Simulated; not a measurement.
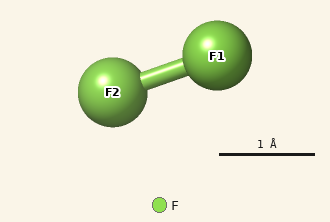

Figure 1. The starting structure (ball-and-stick view, seen at an oblique angle; atoms are numbered from 1 in the order of the input). Bond lengths as drawn: F–F 1.20 Å.

# Geometry relaxation of F2

The run: geometry relaxation of F2. Method and program: RHF/def2-TZVPD.

Figures and captions count atoms from 1; the log counts them from 0 in places.

**Input file**
```yaml
crystal:
  periodic: [false, false, false]
  atoms:
    - { symbol: F, position_ang: [0.0, 0.0, 0.0] }
    - { symbol: F, position_ang: [1.2, 0.0, 0.0] }
basis:
  gaussian: { orbitals: def2-TZVPD }
hamiltonian:
  xc: hf
output:
  forces: true
relax:
  f_tol: 0.003
  max_steps: 120
```

Run as:
```bash
dft run input.yaml --threads 1 --pin off --max-ram 2560MiB --backend cpu --events-out ev --progress --plain --runs-dir out
```

**Output**
```
The last accepted step is kept in [file] (removed where the run ends without a failure and the disk answers)
Engine: dft, x86_64-unknown-linux-gnu
Functional definition: HF
  exchange = exact_x
  correlation = 0
460 factors; their error is unknown
mean field evaluation 1: about -5407.3968 eV, gradient 2.4e1 eV
mean field evaluation 2: about -5408.0837 eV, gradient 7.7e0 eV
mean field evaluation 4: about -5408.1447 eV, gradient 4.2e-1 eV
mean field evaluation 8: about -5408.2342 eV, gradient 9.2e-6 eV
mean field -5408.23421948 eV, -198.7489417332 hartree, gradient 1.7e-5 eV, S^2 0.000000; 0 other end points of the search recorded, 0 dependent functions left out
the calculation of the forces begins
reference -5408.23421948 eV, -198.7489417332 hartree; 9, 9 occupied and 71, 71 virtual orbitals, 460 factors
relax step   1: F+E_penalty+E_count = -5408.23421948 eV  Δ(F+E_penalty+E_count) = +0.000e0 eV  max|allowed force component| = 1.071e1 eV/Å  Δτ_max = 0.0000 Å  (30 SCF iters, accepted)
these checks for a lower state are left out or cut short: starts, cluster_reference, orbital_swaps, neighbouring_geometries, increment
460 factors; their error is unknown
mean field evaluation 16: about -5408.7378 eV, gradient 1.1e-4 eV
mean field -5408.81606629 eV, -198.7703242090 hartree, gradient 1.5e-5 eV, S^2 0.000000; 0 other end points of the search recorded, 0 dependent functions left out
the calculation of the forces begins
reference -5408.81606629 eV, -198.7703242090 hartree; 9, 9 occupied and 71, 71 virtual orbitals, 460 factors
relax step   2: F+E_penalty+E_count = -5408.81606629 eV  Δ(F+E_penalty+E_count) = -5.818e-1 eV  max|allowed force component| = 1.513e0 eV/Å  Δτ_max = 0.0514 Å  (34 SCF iters, accepted)
these checks for a lower state are left out or cut short: starts, cluster_reference, orbital_swaps, neighbouring_geometries, increment
460 factors; their error is unknown
mean field -5408.83360124 eV, -198.7709686066 hartree, gradient 1.4e-5 eV, S^2 0.000000; 0 other end points of the search recorded, 0 dependent functions left out
the calculation of the forces begins
reference -5408.83360124 eV, -198.7709686066 hartree; 9, 9 occupied and 71, 71 virtual orbitals, 460 factors
relax step   3: F+E_penalty+E_count = -5408.83360124 eV  Δ(F+E_penalty+E_count) = -1.753e-2 eV  max|allowed force component| = 3.168e-1 eV/Å  Δτ_max = 0.0097 Å  (29 SCF iters, accepted)
these checks for a lower state are left out or cut short: starts, cluster_reference, orbital_swaps, neighbouring_geometries, increment
460 factors; their error is unknown
mean field evaluation 32: about -5408.8345 eV, gradient 1.2e-4 eV
mean field -5408.83447129 eV, -198.7710005801 hartree, gradient 1.4e-5 eV, S^2 0.000000; 0 other end points of the search recorded, 0 dependent functions left out
the calculation of the forces begins
reference -5408.83447129 eV, -198.7710005801 hartree; 9, 9 occupied and 71, 71 virtual orbitals, 460 factors
relax step   4: F+E_penalty+E_count = -5408.83447129 eV  Δ(F+E_penalty+E_count) = -8.700e-4 eV  max|allowed force component| = 1.989e-2 eV/Å  Δτ_max = 0.0030 Å  (30 SCF iters, accepted)
these checks for a lower state are left out or cut short: starts, cluster_reference, orbital_swaps, neighbouring_geometries, increment
460 factors; their error is unknown
mean field -5408.83447481 eV, -198.7710007097 hartree, gradient 1.4e-5 eV, S^2 0.000000; 0 other end points of the search recorded, 0 dependent functions left out
the calculation of the forces begins
reference -5408.83447481 eV, -198.7710007097 hartree; 9, 9 occupied and 71, 71 virtual orbitals, 460 factors
relax step   5: F+E_penalty+E_count = -5408.83447481 eV  Δ(F+E_penalty+E_count) = -3.527e-6 eV  max|allowed force component| = 1.579e-4 eV/Å  Δτ_max = 0.0002 Å  (29 SCF iters, accepted)
```

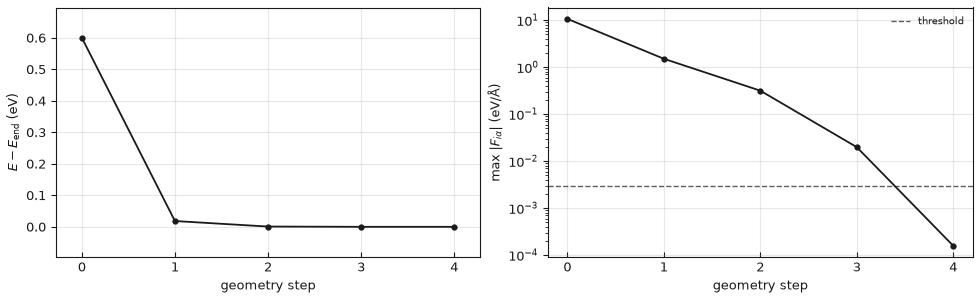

Figure 2. Progress of the relaxation, step by step (the first geometry is step 0 here and step 1 in the log).

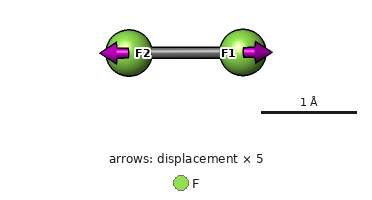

Figure 3. The starting structure with the displacements as pink arrows, magnified 5 times (ball-and-stick view, seen on its broad side). The two geometries are laid on each other by the best rigid fit. The largest moves after the best rigid fit, 0.064 Å, are those of F1 and F2. Among the contacts that change: F1–F2 1.200 → 1.328 Å. After 4 geometry steps the energy has fallen by 0.600 eV. The largest force component goes from 11 to 0.00016 eV/Å. (Atoms are counted from 1 in the order of the input.)

```
460 factors; their error is unknown
mean field -5408.83447481 eV, -198.7710007097 hartree, gradient 1.4e-5 eV, S^2 0.000000; 1 other end points of the search recorded, 0 dependent functions left out
the calculation of the forces begins
reference -5408.83447481 eV, -198.7710007097 hartree; 9, 9 occupied and 71, 71 virtual orbitals, 460 factors
Total energy: -5408.83447481 eV, -198.7710007097 hartree
Atom 0 at    -0.063926    -0.000000     0.000000 Å, force     0.000158    -0.000000     0.000000 eV/Å
Atom 1 at     1.263926     0.000000    -0.000000 Å, force    -0.000158     0.000000    -0.000000 eV/Å
Dipole moment:    -0.000000     0.000000     0.000000 e Å
```

**Trajectory as extended XYZ (Å, eV, eV/Å), 5 frames, from step=1 to step=5**
```
2
Properties=species:S:1:pos:R:3:forces:R:3 step=1 energy=-5408.23422
F     0.0000    0.0000    0.0000  -10.7052   0.0000   0.0000
F     1.2000    0.0000    0.0000   10.7052   0.0000   0.0000
2
Properties=species:S:1:pos:R:3:forces:R:3 step=2 energy=-5408.81607
F    -0.0514    0.0000    0.0000   -1.5125   0.0000   0.0000
F     1.2514    0.0000    0.0000    1.5125   0.0000   0.0000
2
Properties=species:S:1:pos:R:3:forces:R:3 step=3 energy=-5408.83360
F    -0.0612    0.0000    0.0000   -0.3168   0.0000   0.0000
F     1.2612    0.0000    0.0000    0.3168   0.0000   0.0000
2
Properties=species:S:1:pos:R:3:forces:R:3 step=4 energy=-5408.83447
F    -0.0641    0.0000    0.0000    0.0199   0.0000   0.0000
F     1.2641    0.0000    0.0000   -0.0199   0.0000   0.0000
2
Properties=species:S:1:pos:R:3:forces:R:3 step=5 energy=-5408.83447
F    -0.0639    0.0000    0.0000    0.0002   0.0000   0.0000
F     1.2639    0.0000    0.0000   -0.0002   0.0000   0.0000
```

**Summary**

- outcome: converged
- total energy: −5408.8345 eV
- mean-field energy: −5408.8345 eV
- largest force (length of the vector) at the end: under 0.001 eV/Å
- hardware: 1 thread of Intel Xeon (Granite Rapids), 64 GiB of memory available, shared host
- wall time: 1.1 s
- peak memory: 0.12 GiB
